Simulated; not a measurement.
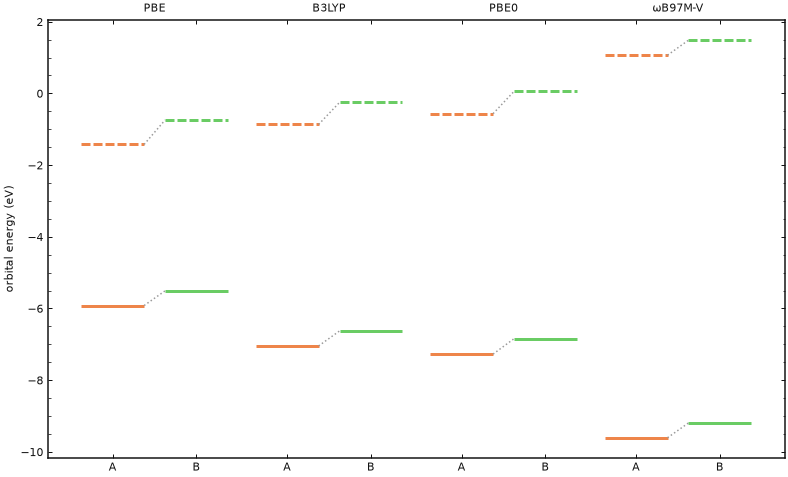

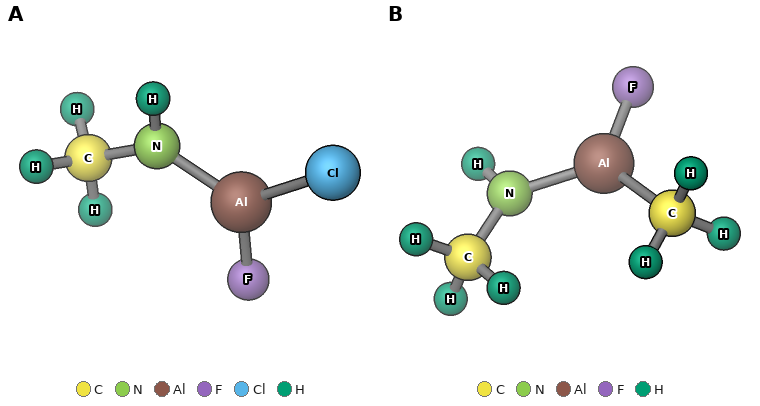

One change: A, CH₄AlClFN (SMILES C[NH][Al]([F])[Cl]), becomes B, C₂H₇AlFN (SMILES C[NH][Al]([CH3])[F]). Cl on Al is replaced by CH₃. HOMO (solid) and LUMO (dashed) computed in def2-TZVPP at PBE0-D4/def2-TZVP geometries, both minima by their frequencies, gas phase. Empty levels above zero depend strongly on the basis.

> What does the change do to HOMO and LUMO?

PBE: the HOMO rises by 0.41 eV, the LUMO rises by 0.68 eV, and the separation goes from 4.50 to 4.77 eV. B3LYP: the HOMO rises by 0.42 eV, the LUMO rises by 0.62 eV, and the separation goes from 6.18 to 6.38 eV. PBE0: the HOMO rises by 0.43 eV, the LUMO rises by 0.62 eV, and the separation goes from 6.71 to 6.90 eV. ωB97M-V: the HOMO rises by 0.41 eV, the LUMO rises by 0.42 eV, and the separation goes from 10.67 to 10.68 eV.

> Do the functionals agree on the effect?

They agree on the direction for both levels; the HOMO shift lies between 0.41 and 0.43 eV and the LUMO shift between 0.42 and 0.68 eV, while the separations themselves differ by up to 6.2 eV between functionals.

Note: one conformer of each flexible molecule.
